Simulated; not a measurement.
## CH8B3NS: molecular dynamics (part 1 of 2)

- system: CH8B3NS
- method: RKS B3LYP/6-31G*

It belongs to a series of runs on one base structure; here: dynamics from the highest image of the converged band.

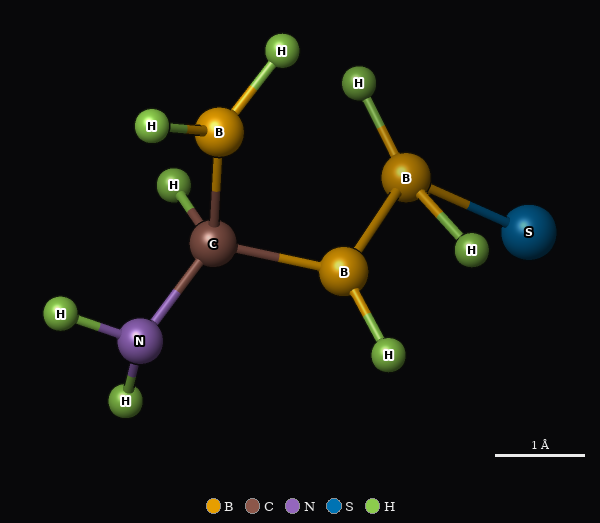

Figure 1. The starting structure (ball-and-stick view, seen at a tilt).

**Input file**
```yaml
crystal:
  periodic: [false, false, false]
  atoms:
    - { symbol: B, position_ang: [-1.359715, -0.509186, 0.896009] }
    - { symbol: C, position_ang: [0.037628, -0.742885, 0.230055] }
    - { symbol: "N", position_ang: [0.893321, -1.74228, 0.829123] }
    - { symbol: B, position_ang: [0.631572, 0.675315, 0.042937] }
    - { symbol: B, position_ang: [-0.032633, 1.578414, -1.359238] }
    - { symbol: S, position_ang: [0.950646, 2.881287, -2.023852] }
    - { symbol: H, position_ang: [-1.725991, -1.278755, 1.735918] }
    - { symbol: H, position_ang: [-2.093358, 0.346302, 0.511225] }
    - { symbol: H, position_ang: [-0.496502, -1.051411, -0.721955] }
    - { symbol: H, position_ang: [1.675479, -1.986691, 0.229699] }
    - { symbol: H, position_ang: [0.388607, -2.594279, 1.058665] }
    - { symbol: H, position_ang: [1.50996, 1.010198, 0.784] }
    - { symbol: H, position_ang: [-1.119873, 1.224263, -1.703967] }
    - { symbol: H, position_ang: [0.72796, 2.160606, -0.479918] }
basis:
  gaussian: { orbitals: "6-31G*" }
hamiltonian:
  xc: b3lyp
md:
  timestep: 0.5
  n_steps: 60
  ensemble: nve
  temperature: 100.0
  initial_velocities: maxwell_boltzmann
  seed: 8536
```

Hardware: 2 threads of Intel Xeon (Sapphire Rapids), 16 GiB of memory available, shared host.

Launched with:
```bash
dft run input.yaml --threads 2 --pin off --max-ram 3072MiB --backend cpu --events-out ev --progress --plain --runs-dir out
```

**Output**
```
Engine: dft, x86_64-unknown-linux-gnu
Functional definition: B3LYP
  parameter a0 = 0.2
  parameter ax = 0.72
  parameter ac = 0.81
  exchange = (1 - a0 - ax)*slater_x + ax*b88_x + a0*exact_x
  correlation = (1 - ac)*vwn_rpa_c + ac*lyp_c
1267 factors; integrals over basis functions are off by at most 4.0e-4 eV
mean field evaluation 1: about -15512.8201 eV, gradient 5.1e1 eV
mean field evaluation 2: about -15485.4835 eV, gradient 1.0e2 eV
mean field evaluation 4: about -15518.7118 eV, gradient 4.9e0 eV
mean field evaluation 8: about -15518.7919 eV, gradient 6.2e-1 eV
mean field evaluation 16: about -15518.8154 eV, gradient 1.8e-4 eV
mean field -15518.81542911 eV, -570.3059479888 hartree, gradient 4.8e-5 eV, S^2 0.000000; 0 other end points of the search recorded, 0 dependent functions left out
the calculation of the forces begins
reference -15518.81570945 eV, -570.3059582914 hartree; 26, 26 occupied and 84, 84 virtual orbitals, 1267 factors
md step     0: t =     0.00 fs  T =   100.0 K  F+E_penalty+E_count = -15518.81542911 eV  E_kin = 0.155112 eV  conserved = -15518.66031711 eV  (29 SCF iters)
these checks for a lower state are left out or cut short: starts, cluster_reference, orbital_swaps, neighbouring_geometries, increment
1267 factors; integrals over basis functions are off by at most 4.0e-4 eV
mean field -15518.81272839 eV, -570.3058487392 hartree, gradient 1.0e-5 eV, S^2 0.000000; 0 other end points of the search recorded, 0 dependent functions left out
[... from here on the field's lines of each further geometry are left out, up to the last ...]
md step     1: t =     0.50 fs  T =    98.3 K  F+E_penalty+E_count = -15518.81272839 eV  E_kin = 0.152447 eV  conserved = -15518.66028151 eV  (28 SCF iters)
md step     2: t =     1.00 fs  T =    93.7 K  F+E_penalty+E_count = -15518.80546399 eV  E_kin = 0.145283 eV  conserved = -15518.66018064 eV  (28 SCF iters)
md step     3: t =     1.50 fs  T =    87.2 K  F+E_penalty+E_count = -15518.79523060 eV  E_kin = 0.135189 eV  conserved = -15518.66004204 eV  (28 SCF iters)
md step     4: t =     2.00 fs  T =    80.1 K  F+E_penalty+E_count = -15518.78421339 eV  E_kin = 0.124310 eV  conserved = -15518.65990343 eV  (27 SCF iters)
md step     5: t =     2.50 fs  T =    74.0 K  F+E_penalty+E_count = -15518.77459545 eV  E_kin = 0.114794 eV  conserved = -15518.65980153 eV  (27 SCF iters)
md step     6: t =     3.00 fs  T =    69.8 K  F+E_penalty+E_count = -15518.76798178 eV  E_kin = 0.108221 eV  conserved = -15518.65976123 eV  (27 SCF iters)
md step     7: t =     3.50 fs  T =    67.8 K  F+E_penalty+E_count = -15518.76501201 eV  E_kin = 0.105224 eV  conserved = -15518.65978783 eV  (27 SCF iters)
md step     8: t =     4.00 fs  T =    68.0 K  F+E_penalty+E_count = -15518.76527914 eV  E_kin = 0.105413 eV  conserved = -15518.65986578 eV  (27 SCF iters)
md step     9: t =     4.50 fs  T =    69.4 K  F+E_penalty+E_count = -15518.76757132 eV  E_kin = 0.107606 eV  conserved = -15518.65996491 eV  (28 SCF iters)
md step    10: t =     5.00 fs  T =    71.1 K  F+E_penalty+E_count = -15518.77033960 eV  E_kin = 0.110288 eV  conserved = -15518.66005188 eV  (28 SCF iters)
md step    11: t =     5.50 fs  T =    72.3 K  F+E_penalty+E_count = -15518.77221624 eV  E_kin = 0.112114 eV  conserved = -15518.66010195 eV  (27 SCF iters)
md step    12: t =     6.00 fs  T =    72.4 K  F+E_penalty+E_count = -15518.77240111 eV  E_kin = 0.112295 eV  conserved = -15518.66010650 eV  (27 SCF iters)
md step    13: t =     6.50 fs  T =    71.4 K  F+E_penalty+E_count = -15518.77080218 eV  E_kin = 0.110730 eV  conserved = -15518.66007247 eV  (27 SCF iters)
md step    14: t =     7.00 fs  T =    69.6 K  F+E_penalty+E_count = -15518.76793405 eV  E_kin = 0.107918 eV  conserved = -15518.66001587 eV  (28 SCF iters)
md step    15: t =     7.50 fs  T =    67.5 K  F+E_penalty+E_count = -15518.76467773 eV  E_kin = 0.104726 eV  conserved = -15518.65995213 eV  (28 SCF iters)
md step    16: t =     8.00 fs  T =    65.9 K  F+E_penalty+E_count = -15518.76204086 eV  E_kin = 0.102150 eV  conserved = -15518.65989064 eV  (28 SCF iters)
md step    17: t =     8.50 fs  T =    65.2 K  F+E_penalty+E_count = -15518.76100442 eV  E_kin = 0.101169 eV  conserved = -15518.65983526 eV  (28 SCF iters)
md step    18: t =     9.00 fs  T =    66.2 K  F+E_penalty+E_count = -15518.76245344 eV  E_kin = 0.102665 eV  conserved = -15518.65978816 eV  (28 SCF iters)
md step    19: t =     9.50 fs  T =    69.2 K  F+E_penalty+E_count = -15518.76713461 eV  E_kin = 0.107381 eV  conserved = -15518.65975407 eV  (27 SCF iters)
md step    20: t =    10.00 fs  T =    74.7 K  F+E_penalty+E_count = -15518.77558814 eV  E_kin = 0.115850 eV  conserved = -15518.65973852 eV  (27 SCF iters)
md step    21: t =    10.50 fs  T =    82.7 K  F+E_penalty+E_count = -15518.78806253 eV  E_kin = 0.128317 eV  conserved = -15518.65974578 eV  (30 SCF iters)
md step    22: t =    11.00 fs  T =    93.3 K  F+E_penalty+E_count = -15518.80445656 eV  E_kin = 0.144682 eV  conserved = -15518.65977458 eV  (27 SCF iters)
md step    23: t =    11.50 fs  T =   106.1 K  F+E_penalty+E_count = -15518.82434631 eV  E_kin = 0.164530 eV  conserved = -15518.65981648 eV  (27 SCF iters)
md step    24: t =    12.00 fs  T =   120.7 K  F+E_penalty+E_count = -15518.84712131 eV  E_kin = 0.187263 eV  conserved = -15518.65985783 eV  (33 SCF iters)
md step    25: t =    12.50 fs  T =   136.9 K  F+E_penalty+E_count = -15518.87220625 eV  E_kin = 0.212323 eV  conserved = -15518.65988346 eV  (33 SCF iters)
md step    26: t =    13.00 fs  T =   154.4 K  F+E_penalty+E_count = -15518.89930609 eV  E_kin = 0.239423 eV  conserved = -15518.65988259 eV  (33 SCF iters)
md step    27: t =    13.50 fs  T =   173.2 K  F+E_penalty+E_count = -15518.92858451 eV  E_kin = 0.268730 eV  conserved = -15518.65985461 eV  (33 SCF iters)
md step    28: t =    14.00 fs  T =   194.0 K  F+E_penalty+E_count = -15518.96068367 eV  E_kin = 0.300870 eV  conserved = -15518.65981372 eV  (33 SCF iters)
md step    29: t =    14.50 fs  T =   217.1 K  F+E_penalty+E_count = -15518.99651453 eV  E_kin = 0.336725 eV  conserved = -15518.65978988 eV  (33 SCF iters)
md step    30: t =    15.00 fs  T =   243.0 K  F+E_penalty+E_count = -15519.03680638 eV  E_kin = 0.376983 eV  conserved = -15518.65982312 eV  (32 SCF iters)
md step    31: t =    15.50 fs  T =   271.8 K  F+E_penalty+E_count = -15519.08150351 eV  E_kin = 0.421554 eV  conserved = -15518.65994981 eV  (32 SCF iters)
md step    32: t =    16.00 fs  T =   302.4 K  F+E_penalty+E_count = -15519.12922176 eV  E_kin = 0.469040 eV  conserved = -15518.66018135 eV  (32 SCF iters)
md step    33: t =    16.50 fs  T =   333.0 K  F+E_penalty+E_count = -15519.17708239 eV  E_kin = 0.516600 eV  conserved = -15518.66048259 eV  (33 SCF iters)
md step    34: t =    17.00 fs  T =   361.3 K  F+E_penalty+E_count = -15519.22123931 eV  E_kin = 0.560478 eV  conserved = -15518.66076138 eV  (33 SCF iters)
md step    35: t =    17.50 fs  T =   385.1 K  F+E_penalty+E_count = -15519.25822399 eV  E_kin = 0.597335 eV  conserved = -15518.66088926 eV  (33 SCF iters)
md step    36: t =    18.00 fs  T =   403.6 K  F+E_penalty+E_count = -15519.28678355 eV  E_kin = 0.626022 eV  conserved = -15518.66076108 eV  (33 SCF iters)
md step    37: t =    18.50 fs  T =   418.4 K  F+E_penalty+E_count = -15519.30932986 eV  E_kin = 0.648951 eV  conserved = -15518.66037840 eV  (34 SCF iters)
md step    38: t =    19.00 fs  T =   433.2 K  F+E_penalty+E_count = -15519.33182344 eV  E_kin = 0.671923 eV  conserved = -15518.65990076 eV  (33 SCF iters)
md step    39: t =    19.50 fs  T =   452.5 K  F+E_penalty+E_count = -15519.36143534 eV  E_kin = 0.701842 eV  conserved = -15518.65959351 eV  (33 SCF iters)
md step    40: t =    20.00 fs  T =   479.1 K  F+E_penalty+E_count = -15519.40278831 eV  E_kin = 0.743119 eV  conserved = -15518.65966888 eV  (31 SCF iters)
md step    41: t =    20.50 fs  T =   512.4 K  F+E_penalty+E_count = -15519.45499177 eV  E_kin = 0.794855 eV  conserved = -15518.66013715 eV  (33 SCF iters)
md step    42: t =    21.00 fs  T =   548.4 K  F+E_penalty+E_count = -15519.51148325 eV  E_kin = 0.850673 eV  conserved = -15518.66080992 eV  (33 SCF iters)
md step    43: t =    21.50 fs  T =   581.0 K  F+E_penalty+E_count = -15519.56267415 eV  E_kin = 0.901240 eV  conserved = -15518.66143459 eV  (33 SCF iters)
md step    44: t =    22.00 fs  T =   604.5 K  F+E_penalty+E_count = -15519.59955228 eV  E_kin = 0.937719 eV  conserved = -15518.66183368 eV  (33 SCF iters)
md step    45: t =    22.50 fs  T =   615.2 K  F+E_penalty+E_count = -15519.61627542 eV  E_kin = 0.954318 eV  conserved = -15518.66195789 eV  (33 SCF iters)
md step    46: t =    23.00 fs  T =   611.9 K  F+E_penalty+E_count = -15519.61097438 eV  E_kin = 0.949121 eV  conserved = -15518.66185338 eV  (33 SCF iters)
md step    47: t =    23.50 fs  T =   595.4 K  F+E_penalty+E_count = -15519.58517952 eV  E_kin = 0.923580 eV  conserved = -15518.66159953 eV  (32 SCF iters)
md step    48: t =    24.00 fs  T =   568.3 K  F+E_penalty+E_count = -15519.54272340 eV  E_kin = 0.881457 eV  conserved = -15518.66126660 eV  (33 SCF iters)
md step    49: t =    24.50 fs  T =   533.7 K  F+E_penalty+E_count = -15519.48871626 eV  E_kin = 0.827811 eV  conserved = -15518.66090540 eV  (32 SCF iters)
md step    50: t =    25.00 fs  T =   495.3 K  F+E_penalty+E_count = -15519.42876634 eV  E_kin = 0.768213 eV  conserved = -15518.66055320 eV  (33 SCF iters)
md step    51: t =    25.50 fs  T =   456.6 K  F+E_penalty+E_count = -15519.36840503 eV  E_kin = 0.708170 eV  conserved = -15518.66023491 eV  (32 SCF iters)
md step    52: t =    26.00 fs  T =   420.8 K  F+E_penalty+E_count = -15519.31268444 eV  E_kin = 0.652719 eV  conserved = -15518.65996554 eV  (33 SCF iters)
md step    53: t =    26.50 fs  T =   390.8 K  F+E_penalty+E_count = -15519.26591924 eV  E_kin = 0.606166 eV  conserved = -15518.65975305 eV  (33 SCF iters)
md step    54: t =    27.00 fs  T =   368.7 K  F+E_penalty+E_count = -15519.23153684 eV  E_kin = 0.571935 eV  conserved = -15518.65960224 eV  (33 SCF iters)
md step    55: t =    27.50 fs  T =   356.2 K  F+E_penalty+E_count = -15519.21198159 eV  E_kin = 0.552463 eV  conserved = -15518.65951895 eV  (33 SCF iters)
md step    56: t =    28.00 fs  T =   354.0 K  F+E_penalty+E_count = -15519.20860971 eV  E_kin = 0.549097 eV  conserved = -15518.65951317 eV  (33 SCF iters)
md step    57: t =    28.50 fs  T =   362.3 K  F+E_penalty+E_count = -15519.22153442 eV  E_kin = 0.561936 eV  conserved = -15518.65959825 eV  (33 SCF iters)
md step    58: t =    29.00 fs  T =   380.1 K  F+E_penalty+E_count = -15519.24943344 eV  E_kin = 0.589646 eV  conserved = -15518.65978699 eV  (32 SCF iters)
md step    59: t =    29.50 fs  T =   405.7 K  F+E_penalty+E_count = -15519.28937072 eV  E_kin = 0.629280 eV  conserved = -15518.66009055 eV  (29 SCF iters)
the calculation of the forces begins
reference -15519.33695550 eV, -570.3251137300 hartree; 26, 26 occupied and 84, 84 virtual orbitals, 1267 factors
1267 factors; integrals over basis functions are off by at most 4.4e-4 eV
mean field evaluation 480: about -15519.2017 eV, gradient 5.9e0 eV
mean field -15519.33667625 eV, -570.3251034680 hartree, gradient 1.4e-5 eV, S^2 0.000000; 1 other end points of the search recorded, 0 dependent functions left out
the calculation of the forces begins
reference -15519.33695550 eV, -570.3251137300 hartree; 26, 26 occupied and 84, 84 virtual orbitals, 1267 factors
md step    60: t =    30.00 fs  T =   435.9 K  F+E_penalty+E_count = -15519.33667625 eV  E_kin = 0.676161 eV  conserved = -15518.66051491 eV  (29 SCF iters)
```

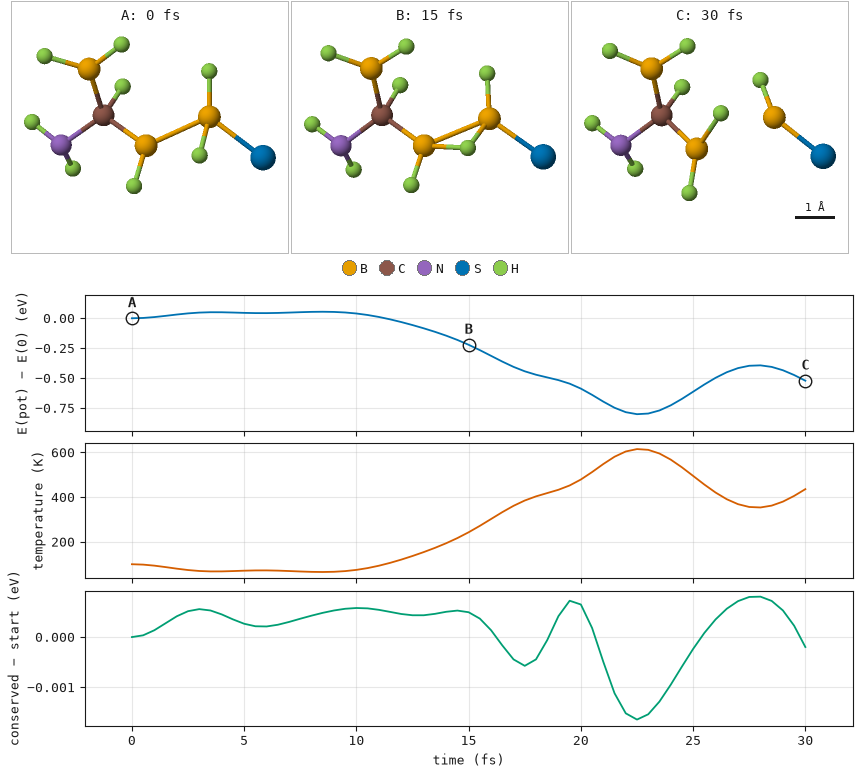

Figure 2. Frames of the molecular dynamics (ball-and-stick, seen at a tilt) above the curves, on which the letters mark them. The trajectory kept here has 61 frames over 30 fs. The temperature starts at 100 K, ranges from 65 to 615 K and averages 441 K over the second half. The potential energy ends 0.521 eV below its first value. The conserved quantity stays within 0.0024 eV. After an unweighted best fit of the last frame on the first, the root-mean-square displacement is 0.42 Å, and H14 has moved furthest (1.35 Å).

```
Total energy: -15519.33695550 eV, -570.3251137300 hartree
Atom 0 at    -1.361059    -0.408506     0.874052 Å, force     0.211201    -0.778624     0.071897 eV/Å
Atom 1 at     0.042995    -0.767875     0.243960 Å, force    -0.054345     0.263369     0.265584 eV/Å
Atom 2 at     0.905716    -1.770190     0.781862 Å, force    -0.160744    -1.353770     0.354300 eV/Å
Atom 3 at     0.701202     0.614321     0.284867 Å, force    -1.857048     1.275155    -0.008948 eV/Å
Atom 4 at    -0.006061     1.680204    -1.466713 Å, force    -1.143719    -0.815628    -0.026503 eV/Å
Atom 5 at     0.929671     2.884205    -2.055654 Å, force     0.645973     0.432072     0.068508 eV/Å
Atom 6 at    -1.864389    -1.087000     1.700038 Å, force    -0.040329    -0.212460     0.372278 eV/Å
Atom 7 at    -2.010529     0.441041     0.381226 Å, force    -0.248961     0.189598    -0.141363 eV/Å
Atom 8 at    -0.504191    -1.016785    -0.701695 Å, force     0.122705     0.041280    -0.202236 eV/Å
Atom 9 at     1.666187    -1.956108     0.140043 Å, force     0.222155    -0.073143    -0.042462 eV/Å
Atom 10 at     0.435117    -2.668660     0.955553 Å, force     0.142905     0.414037    -0.064356 eV/Å
Atom 11 at     1.735776     0.885634     0.809705 Å, force    -0.224046     0.227376    -0.153188 eV/Å
Atom 12 at    -0.813997     0.849405    -1.750633 Å, force     0.073537     0.406266    -0.179199 eV/Å
Atom 13 at    -0.364028     1.458306     0.175518 Å, force     2.310716    -0.015526    -0.314313 eV/Å
Dipole moment:    -0.241590    -0.788584     0.187633 e Å
```

**Trajectory as extended XYZ (Å, eV, eV/Å), 15 of the 61 frames kept, from step=0 to step=60**
```
14
Properties=species:S:1:pos:R:3:forces:R:3 step=0 time_fs=0.0 energy=-15518.81543 temperature=100.0
B    -1.3597   -0.5092    0.8960    0.0073   0.0026   0.0057
C     0.0376   -0.7429    0.2301   -0.0041  -0.0024   0.0048
N     0.8933   -1.7423    0.8291    0.0039   0.0005   0.0021
B     0.6316    0.6753    0.0429    0.0028   0.0061   0.0118
B    -0.0326    1.5784   -1.3592   -0.0091  -0.0117  -0.0133
S     0.9506    2.8813   -2.0239    0.0113   0.0061  -0.0182
H    -1.7260   -1.2788    1.7359   -0.0010  -0.0047  -0.0039
H    -2.0934    0.3463    0.5112   -0.0019  -0.0035  -0.0017
H    -0.4965   -1.0514   -0.7220   -0.0035  -0.0031  -0.0042
H     1.6755   -1.9867    0.2297    0.0004  -0.0001  -0.0024
H     0.3886   -2.5943    1.0587   -0.0001  -0.0028  -0.0005
H     1.5100    1.0102    0.7840   -0.0022  -0.0034   0.0049
H    -1.1199    1.2243   -1.7040   -0.0050   0.0099   0.0038
H     0.7280    2.1606   -0.4799    0.0012   0.0064   0.0111
```

The B3LYP/6-31G* dynamics run behind this (14 atoms in its input) took 2.8 min on 2 threads of Intel Xeon Platinum 8488C (Sapphire Rapids). The machine was shared with other jobs. The program was a development build.
